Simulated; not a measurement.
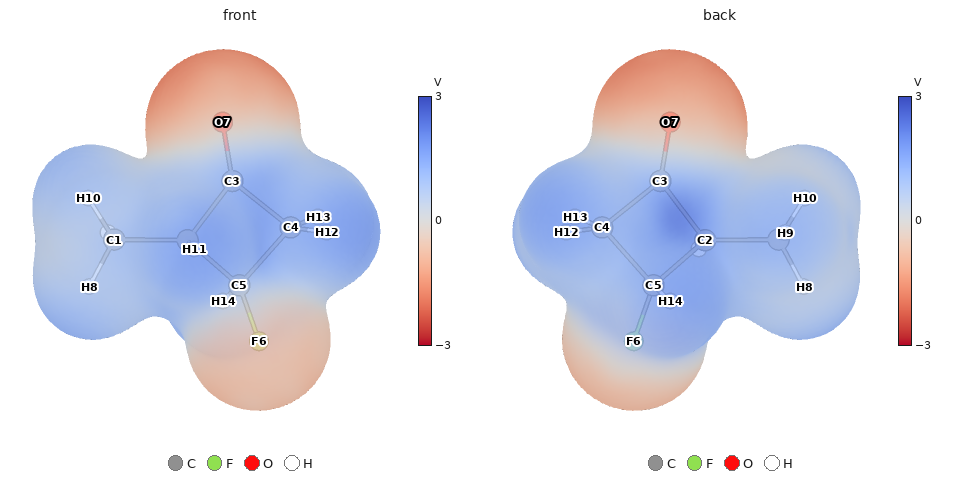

Figure. C$_{5}$H$_{7}$FO. The electrostatic potential painted on the density surface at 0.004 e/bohr³, seen from the front and from behind; red is negative and blue positive.

Geometry: B3LYP/def2-SVP.

These are results of isolated molecule in a Gaussian basis; Kohn-Sham density functional theory, functional PBE0, not measurements.

```xyz
14

C     0.0719   -0.0728    1.6233
C     0.1655    0.1092    0.1180
C     0.0573    1.5195   -0.4812
C    -0.8056    1.0199   -1.6464
C    -0.9953   -0.2826   -0.8338
F    -0.8125   -1.4498   -1.5360
O     0.3953    2.6040   -0.0978
H     0.0968   -1.1384    1.9005
H    -0.8583    0.3646    2.0205
H     0.9138    0.4317    2.1219
H     1.0821   -0.3597   -0.2881
H    -0.1975    0.8290   -2.5467
H    -1.6861    1.6200   -1.9196
H    -1.9705   -0.3352   -0.3206
```

**Where is the surface potential most negative and most positive?**

The most negative region (about −1.7 V) lies over O7, the most positive (about +2.0 V) over C3, C4 and C5. O7 is a likely acceptor of a hydrogen bond.

The run behind this (14 atoms in its input) needed 16 s (wall time) on 2 threads of Intel Xeon at 2.5 GHz (Skylake/Cascade Lake). Command: `dft run input.yaml --threads 2 --pin off --max-ram 5220MiB --events-out events.jsonl --progress --plain --runs-dir runs`. The host was shared, so the time is rough. The program was a development build.
